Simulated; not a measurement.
**AlCo: one change and its effect**

System: AlCo, charge +1, multiplicity 2.
Method of the first run: UKS PBE0-D4/def2-TZVPP.

The geometry comes from this level: PBE0-D4/def2-TZVPP. Text and figures count atoms from 1; the logs count them from 0 in places.

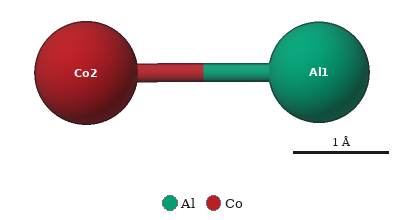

**Figure 1.** The input geometry (ball-and-stick view, seen on its broad side; atoms are numbered from 1 in the order of the input). Sticks mark near contacts. Bond lengths as drawn: Al–Co 2.45 Å.

Input, the first run:
```yaml
crystal:
  periodic: [false, false, false]
  atoms:
    - { symbol: Al, position_ang: [0.0, 0.0, -0.10179118] }
    - { symbol: Co, position_ang: [0.0, 0.0, 2.35219118] }
magnetization:
  spin_polarized: true
  initial_magnetization: 1
total_charge: 1
basis:
  gaussian: { orbitals: def2-TZVPP }
hamiltonian:
  xc: pbe0
  dispersion: d4
```

Launched with:
```bash
dft run input.yaml --threads 2 --pin off --max-ram 5120MiB --backend cpu --events-out ev --progress --plain --runs-dir out
```

Hardware: 2 threads of Intel Xeon @ 2.90GHz (Ice Lake), 64 GiB of memory available, shared host.

Output (the first run):
```
Engine: dft, x86_64-unknown-linux-gnu
Functional definition: PBE0
  parameter a = 0.25
  parameter kappa = 0.804
  parameter beta = 0.06672455060314922
  exchange = (1 - a)*pbe_x(kappa = kappa, mu = beta*pi^2/3) + a*exact_x
  correlation = pbe_c(beta = beta)
871 factors; their error is unknown
mean field evaluation 1: about -44091.8637 eV, gradient 2.2e2 eV
mean field evaluation 2: about -43184.2109 eV, gradient 4.9e2 eV
mean field evaluation 4: about -43516.1704 eV, gradient 2.6e2 eV
mean field evaluation 8: about -44191.1821 eV, gradient 4.1e1 eV
mean field evaluation 16: about -44205.7852 eV, gradient 1.4e0 eV
mean field evaluation 32: about -44193.9266 eV, gradient 1.1e2 eV
mean field evaluation 64: about -44206.6864 eV, gradient 4.7e-4 eV
mean field evaluation 96: about -44204.1480 eV, gradient 2.2e1 eV
mean field evaluation 128: about -44205.9506 eV, gradient 3.6e-3 eV
mean field evaluation 160: about -44206.6864 eV, gradient 8.9e-5 eV
mean field evaluation 192: about -44204.0833 eV, gradient 4.1e-1 eV
mean field -44206.68636864 eV, -1624.5657596794 hartree, gradient 1.5e-6 eV, S^2 1.740792; 13 other end points of the search recorded, 0 dependent functions left out
reference -44206.68639892 eV, -1624.5657607920 hartree; 20, 19 occupied and 86, 87 virtual orbitals, 871 factors
Total energy: -44206.72390902 eV, -1624.5671392629 hartree
```

The input of the second run differs as follows (lines with − go, lines with + come):
```diff
-  xc: pbe0
+  xc: pbe
```

How does the second run compare with the first run?

The total energies belong to different methods, so their difference says nothing on which is more stable or more accurate. The functional changes from PBE0 to PBE.

Output (the second run):
```
Engine: dft, x86_64-unknown-linux-gnu
Functional definition: PBE
  parameter kappa = 0.804
  parameter beta = 0.06672455060314922
  exchange = pbe_x(kappa = kappa, mu = beta*pi^2/3)
  correlation = pbe_c(beta = beta)
755 factors; their error is unknown
mean field evaluation 1: about -44079.5904 eV, gradient 2.3e2 eV
mean field evaluation 2: about -42161.5258 eV, gradient 7.5e2 eV
mean field evaluation 4: about -44072.7800 eV, gradient 2.2e2 eV
mean field evaluation 8: about -44204.3555 eV, gradient 3.4e0 eV
mean field evaluation 16: about -44205.6569 eV, gradient 8.3e-2 eV
mean field evaluation 32: about -44184.7247 eV, gradient 1.0e2 eV
mean field evaluation 64: about -44206.1463 eV, gradient 2.7e-3 eV
mean field evaluation 96: about -44204.6485 eV, gradient 1.7e1 eV
mean field evaluation 128: about -44205.4476 eV, gradient 9.9e-1 eV
mean field evaluation 160: about -44205.6433 eV, gradient 3.6e-2 eV
mean field evaluation 192: about -44204.7336 eV, gradient 1.6e1 eV
mean field evaluation 224: about -44206.1465 eV, gradient 1.1e-1 eV
mean field evaluation 256: about -44205.6435 eV, gradient 8.5e-2 eV
mean field evaluation 288: about -44205.4693 eV, gradient 9.9e0 eV
mean field evaluation 320: about -44205.8478 eV, gradient 1.3e0 eV
mean field evaluation 352: about -44199.1085 eV, gradient 4.4e1 eV
mean field evaluation 384: about -44205.4030 eV, gradient 1.1e0 eV
mean field -44206.14627657 eV, -1624.5459116618 hartree, gradient 2.2e-6 eV, S^2 1.616671; 26 other end points of the search recorded, 0 dependent functions left out
reference -44206.14631605 eV, -1624.5459131125 hartree; 20, 19 occupied and 86, 87 virtual orbitals, 755 factors
Total energy: -44206.19078602 eV, -1624.5475473540 hartree
```

The two runs side by side:

```tsv
quantity	the first run	the second run
outcome	converged	converged
total energy (hartree)	−1624.567139	−1624.547547
⟨S²⟩	1.741	1.617
basis functions	106	106
wall time (shared host)	21 s	26 s
```

For the first run: ⟨S²⟩ is 1.74 against 0.75 for a pure state: the solution is spin-contaminated. For the second run: ⟨S²⟩ is 1.62 against 0.75 for a pure state: the solution is spin-contaminated.
